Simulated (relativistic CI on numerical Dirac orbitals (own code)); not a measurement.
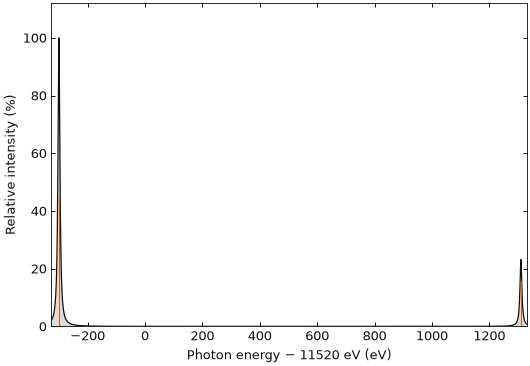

L₂,₃ X-ray absorption of Ir⁵⁺, [Xe] 4f¹⁴ 5d⁴, in a field of Td symmetry with 10Dq = −37,900 cm⁻¹. Sticks are the strongest transitions, on a scale of their own. Multiplet model: relativistic Dirac–Coulomb–Breit theory, one configuration a step, Slater integrals scaled by 0.9, 300 K, Voigt broadening (Lorentzian 7.5 eV, Gaussian 1 eV full widths), computed with a radial Dirac CI code.

> Describe the spectrum.

The main maxima lie at 11220.1 eV (100) and 12829.9 eV (23), heights in % of the largest; the centroid is at 11519.8 eV. The lower edge holds 0.81 of the intensity (branching ratio, edges parted at 12031 eV), and the core spin-orbit splitting of the orbitals is 1640 eV. The ground state has S = 0.28.

Limits of the model: free-ion energies, so absolute edge positions are off by a few eV from solids.
